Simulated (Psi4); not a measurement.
Single-point calculation of CH$_{4}$N

The run: single-point calculation of CH$_{4}$N, multiplicity 2. Method and program: B3LYP/aug-pcseg-2, UKS (Psi4 1.11).

The geometry comes from this level: PBE0-D4/def2-TZVP.

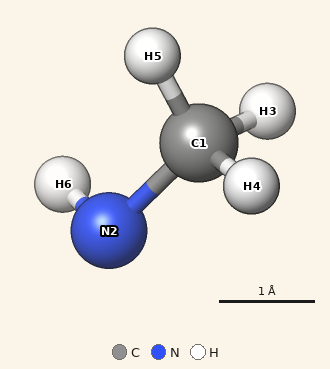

**Figure 1.** The structure (ball-and-stick view, seen at a tilt; atoms are numbered from 1 in the order of the input).

## Results in brief

```csv
quantity,value
outcome,converged
total energy,−95.237441 hartree
basis functions,184
⟨S²⟩,0.754
dipole moment,1.99 D
hardware,"1 thread of Intel Xeon @ 2.50GHz (Skylake/Cascade Lake), 16 GiB of memory available, shared host"
wall time,54 s
peak memory,1.2 GiB
```

## Input file (input.in)
```
memory 1600 mb

molecule {
  0 2
  C     -0.068100    -0.273300    -0.237300
  N     -0.284200     0.423100     0.992400
  H     -0.267300     0.373500    -1.106000
  H     -0.712900    -1.151300    -0.303700
  H      0.978900    -0.597100    -0.342200
  H      0.353600     1.225100     0.996700
  units angstrom
  symmetry c1
}

set globals {
  basis                aug-pcseg-2
  reference            uks
  puream               true
  scf_type             df
  dft_radial_points    99
  dft_spherical_points 590
  maxiter              150
}

energy_value, wavefunction = energy('b3lyp', return_wfn=True)
print_variables()
```

Launch command:
```bash
psi4 -i input.in -o input.out -n 1
```

## The program's output
```
Psi4 1.11 release

   => Loading Basis Set <=

    Name: AUG-PCSEG-2
    Role: ORBITAL
    Keyword: BASIS

         ---------------------------------------------------------
                                   SCF
                              UKS Reference
                        1 Threads,   1525 MiB Core
         ---------------------------------------------------------

  ==> Geometry <==

    Molecular point group: c1
    Full point group: C1

    Geometry (in Angstrom), charge = 0, multiplicity = 2:

       Center              X                  Y                   Z               Mass
    ------------   -----------------  -----------------  -----------------  -----------------
         C            0.079791108151    -0.356342463624    -0.579838890006    12.000000000000
         N           -0.136308891849     0.340057536376     0.649861109994    14.003074004430
         H           -0.119408891849     0.290457536376    -1.448538890006     1.007825032230
         H           -0.565008891849    -1.234342463624    -0.646238890006     1.007825032230
         H            1.126791108151    -0.680142463624    -0.684738890006     1.007825032230
         H            0.501491108151     1.142057536376     0.654161109994     1.007825032230

  Running in c1 symmetry.

  Rotational constants: A =      4.17624  B =      0.85779  C =      0.81887 [cm^-1]
  Rotational constants: A = 125200.42254  B =  25715.78578  C =  24549.02897 [MHz]
  Nuclear repulsion =   36.269361583998482

  Charge       = 0
  Multiplicity = 2
  Electrons    = 17
  Nalpha       = 9
  Nbeta        = 8

  ==> Algorithm <==

  SCF Algorithm Type is DF.
  DIIS enabled.
  MOM disabled.
  Fractional occupation disabled.
  Guess Type is SAD.
  Energy threshold   = 1.00e-06
  Density threshold  = 1.00e-06
  Integral threshold = 1.00e-12

  ==> Primary Basis <==

  Basis Set: AUG-PCSEG-2
    Blend: AUG-PCSEG-2
    Number of shells: 64
    Number of basis functions: 184
    Number of Cartesian functions: 210
    Spherical Harmonics?: true
    Max angular momentum: 3

  ==> DFT Potential <==

   => LibXC <=

    Version 7.1.2

   => Composite Functional: B3LYP <=

    B3LYP Hyb-GGA Exchange-Correlation Functional

    Deriv               =              1
    GGA                 =           TRUE
    Meta                =          FALSE

    Exchange Hybrid     =           TRUE
    MP2 Hybrid          =          FALSE

   => Exchange Functionals <=

    0.0800   Slater exchange
    0.7200         Becke 88

   => Exact (HF) Exchange <=

    0.2000               HF

   => Correlation Functionals <=

    0.1900   Vosko, Wilk & Nusair (VWN5_RPA)
    0.8100   Lee, Yang & Parr

   => LibXC Density Thresholds  <==

    XC_HYB_GGA_XC_B3LYP:  1.00E-15

   => Molecular Quadrature <=

    Radial Scheme          =       TREUTLER
    Pruning Scheme         =           NONE
    Nuclear Scheme         =       TREUTLER

    Blocking Scheme        =         OCTREE
    BS radius alpha        =              1
    Pruning alpha          =              1
    Radial Points          =             99
    Spherical Points       =            590
    Total Points           =         337898
    Total Blocks           =           2472
    Max Points             =            256
    Max Functions          =            184
    Weights Tolerance      =       1.00E-15

   => Loading Basis Set <=

    Name: (AUG-PCSEG-2 AUX)
    Role: JKFIT
    Keyword: DF_BASIS_SCF

  ==> Integral Setup <==

  DFHelper Memory: AOs need 0.064 GiB; user supplied 0.064 GiB.
  SCF_SUBTYPE=INCORE selected. In-core MEM_DF algorithm will be used.
  Using in-core AOs.

  ==> MemDFJK: Density-Fitted J/K Matrices <==

    J tasked:                   Yes
    K tasked:                   Yes
    wK tasked:                   No
    Memory [MiB]:                65
    Algorithm:                 Core
    Schwarz Cutoff:           1E-12
    Mask sparsity (%):       0.0000
    Fitting Condition:        1E-10

   => Auxiliary Basis Set <=

  Basis Set: (AUG-PCSEG-2 AUX)
    Blend: DEF2-UNIVERSAL-JKFIT
    Number of shells: 74
    Number of basis functions: 224
    Number of Cartesian functions: 262
    Spherical Harmonics?: true
    Max angular momentum: 4

  Cached 50.0% of DFT collocation blocks in 0.853 [GiB].

  Minimum eigenvalue in the overlap matrix is 1.6689925491E-05.
  Reciprocal condition number of the overlap matrix is 1.3188991298E-06.
    Using symmetric orthogonalization.

  ==> Pre-Iterations <==

  SCF Guess: Superposition of Atomic Densities via on-the-fly atomic UHF (no occupation information).

   -------------------------
    Irrep   Nso     Nmo
   -------------------------
     A        184     184
   -------------------------
    Total     184     184
   -------------------------

  ==> Iterations <==

                           Total Energy        Delta E     RMS |[F,P]|

   @DF-UKS iter SAD:   -94.63419482926543   -9.46342e+01   0.00000e+00
   @DF-UKS iter   1:   -94.97397128748842   -3.39776e-01   3.95033e-03 DIIS/ADIIS
   @DF-UKS iter   2:   -94.77571565953264    1.98256e-01   5.04412e-03 DIIS/ADIIS
   @DF-UKS iter   3:   -95.23225154452562   -4.56536e-01   5.69713e-04 DIIS/ADIIS
   @DF-UKS iter   4:   -95.23570779400592   -3.45625e-03   3.36429e-04 DIIS/ADIIS
   @DF-UKS iter   5:   -95.23741610879165   -1.70831e-03   3.46343e-05 DIIS
   @DF-UKS iter   6:   -95.23743863737413   -2.25286e-05   7.73147e-06 DIIS
   @DF-UKS iter   7:   -95.23744067067557   -2.03330e-06   1.94490e-06 DIIS
   @DF-UKS iter   8:   -95.23744080684200   -1.36166e-07   7.12749e-07 DIIS
  Energy and wave function converged.

  ==> Post-Iterations <==

   Electrons on quadrature grid:
      Nalpha   =    9.0000000529 ; deviation = 5.286e-08
      Nbeta    =    8.0000000046 ; deviation = 4.585e-09
      Ntotal   =   17.0000000574 ; deviation = 5.744e-08

   @Spin Contamination Metric:   3.994846070E-03
   @S^2 Expected:                7.500000000E-01
   @S^2 Observed:                7.539948461E-01
   @S   Expected:                5.000000000E-01
   @S   Observed:                5.000000000E-01

    Orbital Energies [Eh]
    ---------------------

    Alpha Occupied:

       1A    -14.335912     2A    -10.200529     3A     -0.890572
       4A     -0.660728     5A     -0.480316     6A     -0.450857
       7A     -0.412472     8A     -0.296684     9A     -0.276440

    Alpha Virtual:

      10A     -0.014749    11A      0.005377    12A      0.015735
      13A      0.020113    14A      0.043703    15A      0.046069
      16A      0.054519    17A      0.062868    18A      0.069808
      19A      0.073530    20A      0.074498    21A      0.094384
      22A      0.097719    23A      0.127067    24A      0.129307
      25A      0.138402    26A      0.141359    27A      0.151763
      28A      0.161213    29A      0.163101    30A      0.168128
      31A      0.174697    32A      0.188482    33A      0.210672
      34A      0.219843    35A      0.230649    36A      0.231940
      37A      0.238286    38A      0.247955    39A      0.260834
      40A      0.267342    41A      0.281966    42A      0.286220
      43A      0.297262    44A      0.300231    45A      0.313240
      46A      0.322363    47A      0.335538    48A      0.345899
      49A      0.362866    50A      0.367833    51A      0.377500
      52A      0.378544    53A      0.387170    54A      0.393235
      55A      0.399226    56A      0.399802    57A      0.406945
      58A      0.432319    59A      0.436765    60A      0.446527
      61A      0.453605    62A      0.458913    63A      0.459841
      64A      0.476334    65A      0.482047    66A      0.490653
      67A      0.504652    68A      0.525525    69A      0.529020
      70A      0.549740    71A      0.569859    72A      0.578902
      73A      0.588681    74A      0.597121    75A      0.611981
      76A      0.624918    77A      0.630861    78A      0.645059
      79A      0.647701    80A      0.660741    81A      0.672877
      82A      0.700732    83A      0.712782    84A      0.726149
      85A      0.732175    86A      0.772469    87A      0.774767
      88A      0.809641    89A      0.832829    90A      0.875572
      91A      0.904600    92A      0.914554    93A      0.937586
      94A      0.986695    95A      1.122344    96A      1.125835
      97A      1.233930    98A      1.264644    99A      1.281083
     100A      1.308733   101A      1.338530   102A      1.359250
     103A      1.360632   104A      1.438199   105A      1.446932
     106A      1.540985   107A      1.558229   108A      1.603561
     109A      1.663452   110A      1.698501   111A      1.753766
     112A      1.819256   113A      1.849535   114A      1.874016
     115A      1.919318   116A      1.986315   117A      2.000202
     118A      2.047730   119A      2.101190   120A      2.249694
     121A      2.284891   122A      2.324707   123A      2.572111
     124A      2.619449   125A      2.642196   126A      2.916022
     127A      3.073019   128A      3.292545   129A      3.339293
     130A      3.360977   131A      3.448656   132A      3.459586
     133A      3.480846   134A      3.603038   135A      3.652650
     136A      3.679855   137A      3.773844   138A      3.822268
     139A      3.867168   140A      3.938277   141A      3.960194
     142A      4.041405   143A      4.073535   144A      4.245790
     145A      4.294921   146A      4.339311   147A      4.386010
     148A      4.521937   149A      4.530951   150A      4.546973
     151A      4.577492   152A      4.590712   153A      4.630688
     154A      4.712386   155A      4.745711   156A      4.827507
     157A      4.828425   158A      4.838837   159A      4.925392
     160A      4.965579   161A      5.011129   162A      5.018163
     163A      5.137284   164A      5.222807   165A      5.254308
     166A      5.299859   167A      5.386971   168A      5.632469
     169A      5.643803   170A      5.649346   171A      5.663455
     172A      5.699369   173A      5.836516   174A      5.854090
     175A      5.883657   176A      5.898885   177A      5.901510
     178A      5.933175   179A      6.024859   180A      6.201407
     181A      6.273141   182A      6.303249   183A      6.504858
     184A      7.725146

    Beta Occupied:

       1A    -14.316391     2A    -10.201260     3A     -0.854125
       4A     -0.644341     5A     -0.469609     6A     -0.426374
       7A     -0.406812     8A     -0.276692

    Beta Virtual:

       9A     -0.101658    10A     -0.013865    11A      0.006414
      12A      0.016230    13A      0.020267    14A      0.043719
      15A      0.046530    16A      0.055162    17A      0.063355
      18A      0.069766    19A      0.076057    20A      0.077980
      21A      0.097323    22A      0.098500    23A      0.127686
      24A      0.130010    25A      0.138715    26A      0.142114
      27A      0.151716    28A      0.164063    29A      0.164828
      30A      0.168584    31A      0.175389    32A      0.188987
      33A      0.212514    34A      0.220819    35A      0.230924
      36A      0.234524    37A      0.241698    38A      0.248714
      39A      0.270350    40A      0.273826    41A      0.282499
      42A      0.287404    43A      0.299643    44A      0.300441
      45A      0.316620    46A      0.325243    47A      0.335903
      48A      0.346146    49A      0.365011    50A      0.369682
      51A      0.379022    52A      0.383223    53A      0.387703
      54A      0.398777    55A      0.400366    56A      0.400608
      57A      0.409665    58A      0.433205    59A      0.437490
      60A      0.448202    61A      0.453902    62A      0.460356
      63A      0.461073    64A      0.477583    65A      0.486263
      66A      0.492320    67A      0.505849    68A      0.526886
      69A      0.531156    70A      0.554007    71A      0.569940
      72A      0.579582    73A      0.592753    74A      0.597929
      75A      0.612477    76A      0.628141    77A      0.631605
      78A      0.646496    79A      0.650712    80A      0.663724
      81A      0.673088    82A      0.706361    83A      0.715977
      84A      0.735834    85A      0.750713    86A      0.776946
      87A      0.783120    88A      0.812969    89A      0.839559
      90A      0.877546    91A      0.908851    92A      0.918637
      93A      0.941598    94A      0.997337    95A      1.130162
      96A      1.132073    97A      1.247555    98A      1.268677
      99A      1.283472   100A      1.312322   101A      1.345582
     102A      1.360888   103A      1.379754   104A      1.443298
     105A      1.449643   106A      1.541170   107A      1.576681
     108A      1.608476   109A      1.674508   110A      1.705020
     111A      1.761084   112A      1.842693   113A      1.853204
     114A      1.888901   115A      1.935462   116A      1.991144
     117A      2.021928   118A      2.052438   119A      2.110698
     120A      2.255470   121A      2.332490   122A      2.348869
     123A      2.585841   124A      2.636070   125A      2.647194
     126A      2.933384   127A      3.079089   128A      3.309819
     129A      3.345225   130A      3.364693   131A      3.464198
     132A      3.470488   133A      3.497611   134A      3.638446
     135A      3.658959   136A      3.702754   137A      3.805827
     138A      3.832042   139A      3.873316   140A      3.944392
     141A      3.963666   142A      4.054387   143A      4.082409
     144A      4.251212   145A      4.306747   146A      4.353489
     147A      4.396691   148A      4.528823   149A      4.535631
     150A      4.559514   151A      4.591951   152A      4.605615
     153A      4.640694   154A      4.715374   155A      4.749851
     156A      4.835634   157A      4.836621   158A      4.850141
     159A      4.933781   160A      4.977169   161A      5.020510
     162A      5.040103   163A      5.142523   164A      5.231927
     165A      5.318244   166A      5.330501   167A      5.407310
     168A      5.638307   169A      5.655138   170A      5.667122
     171A      5.685279   172A      5.719880   173A      5.844277
     174A      5.868887   175A      5.892797   176A      5.903012
     177A      5.925195   178A      5.955507   179A      6.030254
     180A      6.209074   181A      6.284056   182A      6.308736
     183A      6.515245   184A      7.729184

    Final Occupation by Irrep:
              A
    DOCC [     8 ]
    SOCC [     1 ]
    NA   [     9 ]
    NB   [     8 ]

  @DF-UKS Final Energy:   -95.23744080684200

   => Energetics <=

    Nuclear Repulsion Energy =             36.2693615839984815
    One-Electron Energy =                -199.3868879431501000
    Two-Electron Energy =                  79.0386193900634737
    DFT Exchange-Correlation Energy =     -11.1585338377538630
    Empirical Dispersion Energy =           0.0000000000000000
    VV10 Nonlocal Energy =                  0.0000000000000000
    Total Energy =                        -95.2374408068420024

  UHF NO Occupations:
  HONO-2 :    7  A 1.9995149
  HONO-1 :    8  A 1.9990324
  HONO-0 :    9  A 1.0000000
  LUNO+0 :   10  A 0.0009676
  LUNO+1 :   11  A 0.0004851
  LUNO+2 :   12  A 0.0002754
  LUNO+3 :   13  A 0.0002121

Computation Completed

Properties will be evaluated at   0.000000,   0.000000,   0.000000 [a0]

Properties computed using the SCF density matrix

 Multipole Moments:

 ------------------------------------------------------------------------------------
     Multipole            Electronic (a.u.)      Nuclear  (a.u.)        Total (a.u.)
 ------------------------------------------------------------------------------------

 L = 1.  Multiply by 2.5417464519 to convert [e a0] to [Debye]
 Dipole X            :         -0.4133797            0.8852400            0.4718603
 Dipole Y            :          0.5626593           -0.4528197            0.1098396
 Dipole Z            :          1.3798195           -1.9943435           -0.6145240
 Magnitude           :                                                    0.7825322

 ------------------------------------------------------------------------------------

	total time  =         52 seconds =       0.87 minutes

  Variable Map:
  ----------------------------------------------------------------------------
  "CURRENT ENERGY"              =>     -95.237440806842
  "CURRENT REFERENCE ENERGY"    =>     -95.237440806842
  "DD SOLVATION ENERGY"         =>       0.000000000000
  "DFT FUNCTIONAL TOTAL ENERGY" =>     -95.237440806842
  "DFT TOTAL ENERGY"            =>     -95.237440806842
  "DFT VV10 ENERGY"             =>       0.000000000000
  "DFT XC ENERGY"               =>     -11.158533837754
  "GRID ELECTRONS ALPHA"        =>       9.000000052855
  "GRID ELECTRONS BETA"         =>       8.000000004585
  "GRID ELECTRONS TOTAL"        =>      17.000000057441
  "NUCLEAR REPULSION ENERGY"    =>      36.269361583998
  "ONE-ELECTRON ENERGY"         =>    -199.386887943150
  "PCM POLARIZATION ENERGY"     =>       0.000000000000
  "PE ENERGY"                   =>       0.000000000000
  "SCF ITERATION ENERGY"        =>     -95.237440806842
  "SCF ITERATIONS"              =>       8.000000000000
  "SCF TOTAL ENERGY"            =>     -95.237440806842
  "TWO-ELECTRON ENERGY"         =>      79.038619390063
  "XC GRID RADIAL POINTS"       =>      99.000000000000
  "XC GRID SPHERICAL POINTS"    =>     590.000000000000
  "XC GRID TOTAL POINTS"        =>  337898.000000000000

  Array Variable Map:
  ----------------------------------------------------------------------------
  "CURRENT DIPOLE"              =>       0.471860297303 ... -0.614523981345 1 by 3
  "SCF DIPOLE"                  =>       0.471860297303 ... -0.614523981345 1 by 3
  "SCF TOTAL ENERGIES"          =>     -94.634194829265 ... -95.237440806842 1 by 9

    Psi4 run time: 0:00:51.83
```
